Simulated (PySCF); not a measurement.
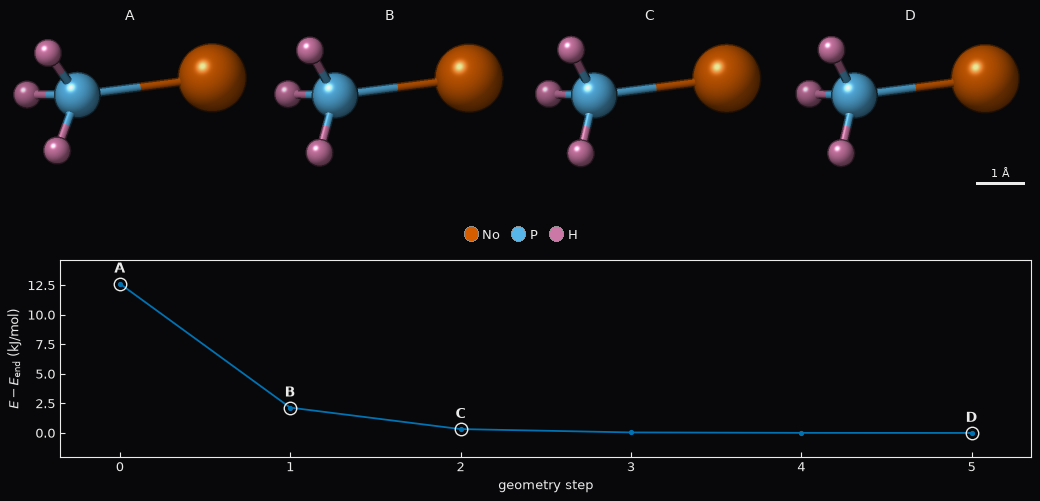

Frames of a relaxation of NoPH3 (charge +2), marked on the history of the run. Style: ball-and-stick. Shown at a tilt.

The calculation used RKS PBE0, No Stuttgart RSC 1997 with ECP60, P def2-SVP, H def2-SVP; non-relativistic Hamiltonian with scalar-relativistic core potentials; density fitting (PySCF).

The input:
```
mol = gto.M(atom='''
No    -0.00000    -0.00000    -0.35773
P      0.00000     0.00000     2.66027
H      1.21001    -0.00000     3.40347
H     -0.60500     1.04790     3.40347
H     -0.60501    -1.04789     3.40347''',
    basis={'No': 'Stuttgart RSC 1997', 'P': 'def2-SVP', 'H': 'def2-SVP'},
    ecp={'No': 'Stuttgart RSC 1997'},
    charge=2, spin=0)
mf = dft.RKS(mol, xc='PBE0')
mf.grids.atom_grid = (50, 194)  # f atoms: at least (60, 302), unpruned
mf = mf.density_fit()  # No AutoAux, P def2-universal-JKFIT, H def2-universal-JKFIT
mf.conv_tol = 1e-08; mf.max_cycle = 55
mf.kernel(dm0)
# quasi-Newton relaxation in Cartesian coordinates to a largest gradient under 0.00045 Eh/bohr, steps kept in the point group
```

Run as
```bash
OMP_NUM_THREADS=2 python run.py
```

> Describe the path.

No1 moves most after the best rigid fit: 0.15 Å. By element the largest moves are No 0.15 Å, H 0.10 Å, P 0.06 Å. Among the contacts that change: No1–P2 3.018 → 2.928 Å. Bond angles that change, for instance: H3–P2–H4 95.1° → 103.1°, No1–P2–H3 121.6° → 115.3°. The energy falls by 12.6 kJ/mol in 5 geometry steps. The largest force component goes from 0.83 to 0.0086 eV/Å. From step 0 to 1: No and H atoms move most (0.07 Å), energy −10.5 kJ/mol. From step 1 to 2: No1 moves most (0.05 Å), energy −1.82 kJ/mol. From step 2 to 5: No1 moves most (0.03 Å), energy −0.33 kJ/mol.

```
step  E − E(0), kJ/mol  largest force component, eV/Å
   0              0.00                         0.8320
   1            -10.49                         0.3178
   2            -12.31                         0.1440
   3            -12.59                         0.0855
   4            -12.63                         0.0478
   5            -12.64                         0.0086
```

Timing: the PySCF run behind this (5 atoms in its input) took 25 s of wall time on 2 threads of Intel Xeon 6975P-C (Granite Rapids). The host was shared with other jobs, which can slow a run.
